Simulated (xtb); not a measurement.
Run report: C$_{6}$H$_{12}$O, single-point calculation

The run: single-point calculation of C$_{6}$H$_{12}$O (cyclohexanol), SMILES OC1CCCCC1. Method and program: GFN2-xTB (xtb 6.7.1 later snapshot).

The geometry comes from this level: GFN2-xTB.

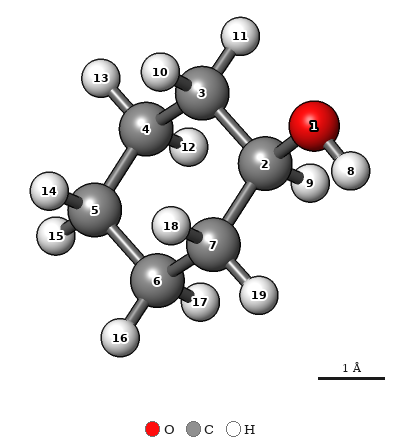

**Figure 1.** The structure as given in the input (ball-and-stick view, seen at a tilt; atoms are numbered from 1 in the order of the input). Bond lengths as drawn: C–C 1.52 to 1.53 Å, C–H 1.09 to 1.10 Å, C–O 1.41 Å and H–O 0.96 Å.

The input (start.xyz):
```
19
cyclohexanol
O     -1.91945000    -0.82771000     1.55165000
C     -1.15962000    -0.25140000     0.50766000
C     -0.34070000    -1.36692000    -0.13863000
C      0.51998000    -0.81870000    -1.27113000
C      1.44306000     0.28258000    -0.75776000
C      0.62860000     1.40096000    -0.11496000
C     -0.23050000     0.85233000     1.02013000
H     -2.38370000    -0.12725000     2.02199000
H     -1.84035000     0.17836000    -0.24873000
H      0.28876000    -1.81765000     0.63050000
H     -1.02034000    -2.13633000    -0.50648000
H     -0.12563000    -0.41408000    -2.05428000
H      1.10955000    -1.62682000    -1.70766000
H      2.12929000    -0.13607000    -0.01832000
H      2.03912000     0.68298000    -1.58023000
H      1.29459000     2.17604000     0.26957000
H     -0.01725000     1.85803000    -0.86880000
H      0.40811000     0.43400000     1.80161000
H     -0.82353000     1.65765000     1.46386000
```

File .CHRG:
```
0
```

File .UHF:
```
0
```

File detailed.inp:
```
$scc
   maxiterations=250
$end
```

Run on 1 thread of Arm Neoverse V2, 24 GiB of memory available, shared host.

Launched with:
```bash
xtb start.xyz --input detailed.inp --gfn2 --parallel 1 | tee run.log
```

Log:
```
* xtb version 6.7.1
   ID    Z sym.   atoms
    1    8 O      1
    2    6 C      2-7
    3    1 H      8-19

           -------------------------------------------------
          |                Calculation Setup                |
           -------------------------------------------------

          program call               : xtb start.xyz --input detailed.inp --gfn2 --parallel 1
          coordinate file            : start.xyz
          omp threads                :                     1

           -------------------------------------------------
          |                 G F N 2 - x T B                 |
           -------------------------------------------------

      * Hamiltonian:
        H0-scaling (s, p, d)           1.850000    2.230000    2.230000
        zeta-weighting                 0.500000
      * Dispersion:
        s8                             2.700000
        a1                             0.520000
        a2                             5.000000
        s9                             5.000000
      * Repulsion:
        kExp                           1.500000    1.000000
        rExp                           1.000000
      * Coulomb:
        alpha                          2.000000
        third order                    shell-resolved
        anisotropic                    true
        a3                             3.000000
        a5                             4.000000
        cn-shift                       1.200000
        cn-exp                         4.000000
        max-rad                        5.000000

          ...................................................
          :                      SETUP                      :
          :.................................................:
          :  # basis functions                  40          :
          :  # atomic orbitals                  40          :
          :  # shells                           26          :
          :  # electrons                        42          :
          :  max. iterations                   250          :
          :  Hamiltonian                  GFN2-xTB          :
          :  restarted?                      false          :
          :  GBSA solvation                  false          :
          :  PC potential                    false          :
          :  electronic temp.          300.0000000     K    :
          :  accuracy                    1.0000000          :
          :  -> integral cutoff          0.2500000E+02      :
          :  -> integral neglect         0.1000000E-07      :
          :  -> SCF convergence          0.1000000E-05 Eh   :
          :  -> wf. convergence          0.1000000E-03 e    :
          :  Broyden damping             0.4000000          :
          :  net charge                          0          :
          :  unpaired electrons                  0          :
          ...................................................

 iter      E             dE          RMSdq      gap      omega  full diag
   1    -23.2874335 -0.232874E+02  0.291E+00   12.06       0.0  T
   2    -23.3330613 -0.456278E-01  0.158E+00   11.74       1.0  T
   3    -23.3338467 -0.785422E-03  0.747E-01   11.84       1.0  T
   4    -23.3340817 -0.234982E-03  0.121E-01   11.85       1.0  T
   5    -23.3341619 -0.802329E-04  0.603E-02   11.86       1.0  T
   6    -23.3341638 -0.187249E-05  0.766E-03   11.86       3.0  T
   7    -23.3341639 -0.744268E-07  0.326E-03   11.86       7.0  T
   8    -23.3341639 -0.188027E-07  0.853E-04   11.86      26.9  T
   9    -23.3341639 -0.977064E-09  0.376E-04   11.86      61.1  T

   *** convergence criteria satisfied after 9 iterations ***

         #    Occupation            Energy/Eh            Energy/eV
      -------------------------------------------------------------
         1        2.0000           -0.6818510             -18.5541
       ...           ...                  ...                  ...
        15        2.0000           -0.4655458             -12.6681
        16        2.0000           -0.4515589             -12.2875
        17        2.0000           -0.4397521             -11.9663
        18        2.0000           -0.4289485             -11.6723
        19        2.0000           -0.4270750             -11.6213
        20        2.0000           -0.4147548             -11.2861
        21        2.0000           -0.4002117             -10.8903 (HOMO)
        22                          0.0357841               0.9737 (LUMO)
        23                          0.0849825               2.3125
        24                          0.0897857               2.4432
        25                          0.1046735               2.8483
        26                          0.1099189               2.9910
       ...                                ...                  ...
        40                          0.3057838               8.3208
      -------------------------------------------------------------
                  HL-Gap            0.4359958 Eh           11.8641 eV
             Fermi-level           -0.1822138 Eh           -4.9583 eV

 SCC (total)                   0 d,  0 h,  0 min,  0.006 sec
 SCC setup                      ...        0 min,  0.000 sec (  1.099%)
 Dispersion                     ...        0 min,  0.000 sec (  1.165%)
 classical contributions        ...        0 min,  0.000 sec (  0.202%)
 integral evaluation            ...        0 min,  0.001 sec ( 13.648%)
 iterations                     ...        0 min,  0.003 sec ( 48.010%)
 molecular gradient             ...        0 min,  0.002 sec ( 34.398%)
 printout                       ...        0 min,  0.000 sec (  1.315%)

         :::::::::::::::::::::::::::::::::::::::::::::::::::::
         ::                     SUMMARY                     ::
         :::::::::::::::::::::::::::::::::::::::::::::::::::::
         :: total energy             -23.047971791019 Eh    ::
         :: gradient norm              0.000587587639 Eh/a0 ::
         :: HOMO-LUMO gap             11.864050209656 eV    ::
         ::.................................................::
         :: SCC energy               -23.334123004128 Eh    ::
         :: -> isotropic ES            0.027544813520 Eh    ::
         :: -> anisotropic ES          0.004230868843 Eh    ::
         :: -> anisotropic XC          0.007833851311 Eh    ::
         :: -> dispersion             -0.012427833707 Eh    ::
         :: repulsion energy           0.286151213109 Eh    ::
         :: add. restraining           0.000000000000 Eh    ::
         :: total charge              -0.000000000000 e     ::
         :::::::::::::::::::::::::::::::::::::::::::::::::::::

           -------------------------------------------------
          |                Property Printout                |
           -------------------------------------------------

    * Orbital Energies and Occupations

         #    Occupation            Energy/Eh            Energy/eV
      -------------------------------------------------------------
         1        2.0000           -0.6818510             -18.5541
       ...           ...                  ...                  ...
         9        2.0000           -0.5264559             -14.3256
        10        2.0000           -0.5130932             -13.9620
        11        2.0000           -0.5041705             -13.7192
        12        2.0000           -0.4989645             -13.5775
        13        2.0000           -0.4803926             -13.0721
        14        2.0000           -0.4680170             -12.7354
        15        2.0000           -0.4655458             -12.6681
        16        2.0000           -0.4515589             -12.2875
        17        2.0000           -0.4397521             -11.9663
        18        2.0000           -0.4289485             -11.6723
        19        2.0000           -0.4270750             -11.6213
        20        2.0000           -0.4147548             -11.2861
        21        2.0000           -0.4002117             -10.8903 (HOMO)
        22                          0.0357841               0.9737 (LUMO)
        23                          0.0849825               2.3125
        24                          0.0897857               2.4432
        25                          0.1046735               2.8483
        26                          0.1099189               2.9910
        27                          0.1110577               3.0220
        28                          0.1301987               3.5429
        29                          0.1587352               4.3194
        30                          0.1775084               4.8302
        31                          0.1834268               4.9913
        32                          0.1862714               5.0687
       ...                                ...                  ...
        40                          0.3057838               8.3208
      -------------------------------------------------------------
                  HL-Gap            0.4359958 Eh           11.8641 eV
             Fermi-level           -0.1822138 Eh           -4.9583 eV

     #   Z          covCN         q      C6AA      α(0)
     1   8          1.656    -0.450    21.843     6.309
     2   6          3.728     0.121    18.704     6.174
     3   6          3.807    -0.064    21.727     6.636
     4   6          3.806    -0.059    21.637     6.622
     5   6          3.806    -0.059    21.634     6.621
     6   6          3.805    -0.057    21.600     6.616
     7   6          3.805    -0.070    21.837     6.653
     8   1          0.805     0.283     0.773     1.381
     9   1          0.923     0.007     2.944     2.683
    10   1          0.924     0.048     2.349     2.397
    11   1          0.924     0.043     2.407     2.426
    12   1          0.924     0.032     2.562     2.503
    13   1          0.924     0.034     2.537     2.491
    14   1          0.924     0.036     2.502     2.474
    15   1          0.924     0.030     2.580     2.512
    16   1          0.924     0.032     2.565     2.504
    17   1          0.924     0.031     2.577     2.511
    18   1          0.924     0.042     2.419     2.432
    19   1          0.924     0.022     2.703     2.571

 Mol. C6AA /au·bohr⁶  :       2565.126710
 Mol. C8AA /au·bohr⁸  :      54417.478318
 Mol. α(0) /au        :         74.515900

Wiberg/Mayer (AO) data.
largest (>0.10) Wiberg bond orders for each atom

 ---------------------------------------------------------------------------
     #   Z sym  total        # sym  WBO       # sym  WBO       # sym  WBO
 ---------------------------------------------------------------------------
     1   8      1.955 --     2      0.983     8      0.903
     2   6      3.954 --     3      0.994     7      0.989     1      0.983
                             9      0.961
     3   6      3.996 --     4      1.008     2      0.994    11      0.976
                            10      0.975
     4   6      3.998 --     5      1.009     3      1.008    12      0.977
                            13      0.977
     5   6      3.998 --     6      1.009     4      1.009    15      0.977
                            14      0.977
     6   6      3.998 --     5      1.009     7      1.008    17      0.978
                            16      0.977
     7   6      3.997 --     6      1.008     2      0.989    19      0.976
                            18      0.976
     8   1      0.919 --     1      0.903
     9   1      1.000 --     2      0.961
    10   1      0.998 --     3      0.975
    11   1      0.998 --     3      0.976
    12   1      0.999 --     4      0.977
    13   1      0.999 --     4      0.977
    14   1      0.999 --     5      0.977
    15   1      0.999 --     5      0.977
    16   1      0.999 --     6      0.977
    17   1      0.999 --     6      0.978
    18   1      0.998 --     7      0.976
    19   1      1.000 --     7      0.976
 ---------------------------------------------------------------------------

Topologies differ in total number of bonds
Writing topology from bond orders to xtbtopo.mol

molecular dipole:
                 x           y           z       tot (Debye)
 q only:        0.194       0.447      -0.140
   full:        0.121       0.693      -0.124       1.815
molecular quadrupole (traceless):
                xx          xy          yy          xz          yz          zz
 q only:        0.405      -2.968      -0.969      -0.430       2.740       0.564
  q+dip:        1.103      -5.116      -1.878       1.015       3.612       0.774
   full:        0.978      -4.769      -1.764       0.059       3.750       0.785

           -------------------------------------------------
          | TOTAL ENERGY              -23.047971791019 Eh   |
          | GRADIENT NORM               0.000587587639 Eh/α |
          | HOMO-LUMO GAP              11.864050209656 eV   |
           -------------------------------------------------

------------------------------------------------------------------------
------------------------------------------------------------------------
 total:
 *  cpu-time:     0 d,  0 h,  0 min,  0.012 sec
 * ratio c/w:     1.000 speedup
 SCF:
 *  cpu-time:     0 d,  0 h,  0 min,  0.006 sec
 * ratio c/w:     1.000 speedup
```

Standard error:
```
normal termination of xtb
```

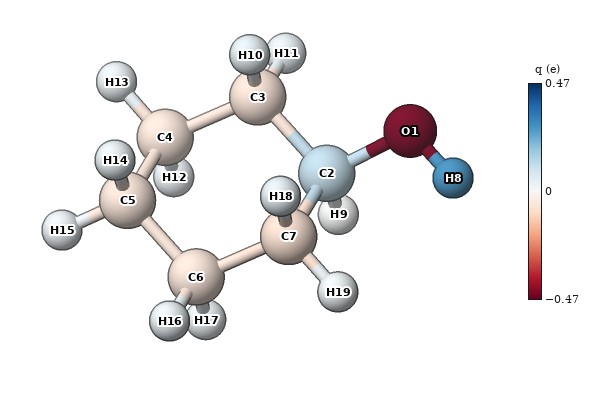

**Figure 2.** Mulliken charges, as the colour of each atom (ball-and-stick view, seen at a tilt; atoms are numbered from 1 in the order of the input). By element: O −0.45, C −0.07 to +0.12 and H +0.01 to +0.28 e.

Key numbers:

| quantity | value |
| --- | --- |
| outcome | converged |
| electrons treated | 42 |
| total energy | −23.047972 hartree |
| dispersion energy | −0.012428 hartree |
| basis functions | 40 |
| HOMO | −10.89 eV |
| LUMO | 0.97 eV |
| dipole moment | 1.82 D |
| peak memory | 0.072 GiB |
